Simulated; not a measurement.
**NClO: single-point calculation**

System: NClO.
Method: wB97X-V/def2-SVP, RKS.

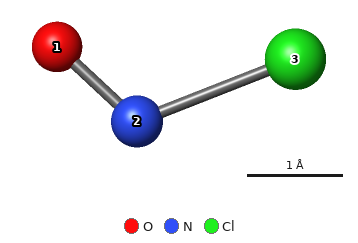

Figure 1. The structure as given in the input (ball-and-stick view, seen on its broad side; atoms are numbered from 1 in the order of the input). Bond lengths as drawn: Cl–N 1.79 Å and N–O 1.16 Å.

The input:
```yaml
crystal:
  periodic: [false, false, false]
  atoms:
    - symbol: O
      position_ang: [-4.753410, -2.944800, 1.828270]
    - symbol: N
      position_ang: [-3.657050, -2.572730, 1.942580]
    - symbol: Cl
      position_ang: [-3.442490, -0.792720, 1.985930]
basis:
  gaussian:
    orbitals: def2-SVP
hamiltonian:
  xc: {name: wB97X-V}
```

Run on 1 thread of Intel Xeon @ 2.50GHz (Skylake/Cascade Lake), 189 GiB of memory available, shared host.

Command:
```bash
dft run input.yaml --threads 1 --pin off --max-ram 2610MiB --events-out events.jsonl --progress --plain --runs-dir runs
```

The program's output:
```
Functional definition: wB97X-V
  name "wB97X-V"
  parameter omega = 0.3/bohr
  parameter cx = 0.167
  parameter cx1 = 0.603
  parameter cx2 = 1.194
  parameter css0 = 0.556
  parameter css1 = -0.257
  parameter cos0 = 1.219
  parameter cos1 = -1.850
  parameter b = 6.0
  parameter c = 0.01
  exchange = spin_sum(e_x_unif_sr(omega)*poly(b97_u_x, 1 - cx, cx1, cx2)) + cx*exact_x_sr(omega) + exact_x_lr(omega)
  correlation = spin_sum(e_c_pw_same_spin*poly(b97_u_same, css0, css1))
      + integral(e_c_pw_opposite_spin*poly(b97_u_opposite, cos0, cos1)) + vv10(b, c)
431 factors; integrals over basis functions are off by at most 1.1e-3 eV
84 factors; integrals over basis functions are off by at most 2.2e-5 eV
mean field evaluation 1: about -16045.2992 eV, gradient 3.1e1 eV
mean field evaluation 2: about -16043.6666 eV, gradient 4.6e1 eV
mean field evaluation 4: about -16047.0192 eV, gradient 1.9e0 eV
mean field evaluation 8: about -16047.0282 eV, gradient 1.3e-1 eV
mean field evaluation 16: about -16047.0285 eV, gradient 2.7e-5 eV
mean field -16047.02850447 eV, -589.7174204728 hartree, gradient 2.7e-5 eV, S^2 0.000000; 0 other end points of the search recorded, 0 dependent functions left out
reference -16047.02850387 eV, -589.7174204508 hartree; 16, 16 occupied and 30, 30 virtual orbitals, 431 factors
Total energy: -16047.02850387 eV, -589.7174204508 hartree
```

Results in brief:

| quantity | value |
| --- | --- |
| outcome | converged |
| total energy | −589.717420 hartree |
| basis functions | 46 |
| SCF solution under orbital rotations | stable |
| wall time | 3.6 s |
| peak memory | 0.12 GiB |
